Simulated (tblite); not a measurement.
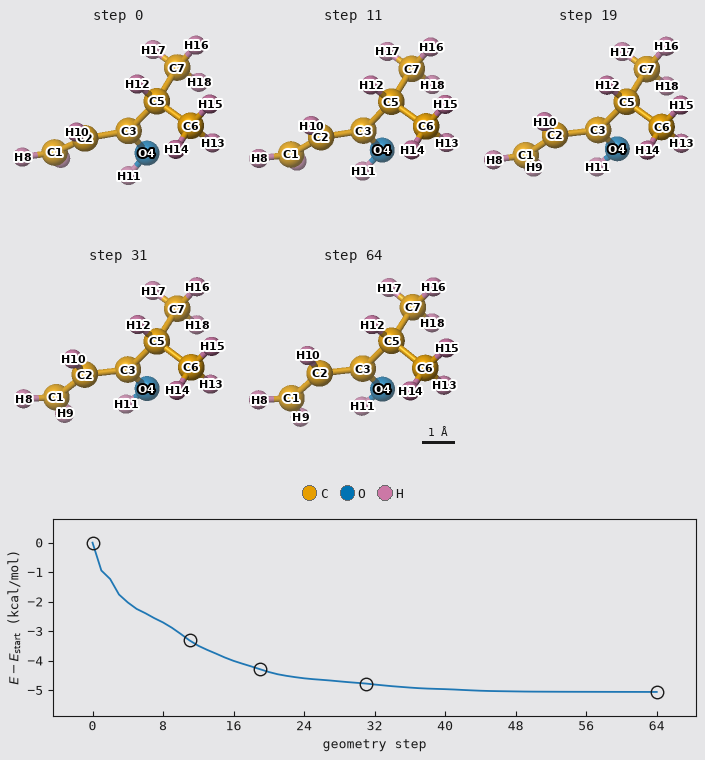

Frames of a relaxation of C$_{6}$H$_{11}$O (multiplicity 2), marked on the history of the run. The picture is a ball-and-stick view, seen from a free direction.

Theory: GFN2-xTB geometry optimisation, gas phase (tblite 0.8.0). 

**Describe the path.**

The largest move after the best rigid fit is that of H9, 0.67 Å. Largest moves by element: H 0.67 Å, C 0.20 Å, O 0.13 Å. Near-neighbour distances that change, for instance: C2–C3 1.431 → 1.387 Å, C6–H13 1.108 → 1.087 Å, C1–C2 1.353 → 1.370 Å, C3–C5 1.510 → 1.500 Å. Bond angles that change, for instance: C3–O4–H11 112.2° → 108.9°, O4–C3–C5 117.2° → 114.3°. Groups turn about C2–C3 by about 25°. Over 64 geometry steps the energy falls by 5.06 kcal/mol. The run took 0.36 s on 1 thread of Arm Neoverse V1, with other jobs on the host. From step 0 to 11: H10 moves most (0.22 Å), energy −3.31 kcal/mol. From step 11 to 19: H9 moves most (0.20 Å), energy −0.98 kcal/mol. From step 19 to 31: H9 moves most (0.21 Å), energy −0.48 kcal/mol. From step 31 to 64: H9 moves most (0.15 Å), energy −0.28 kcal/mol.
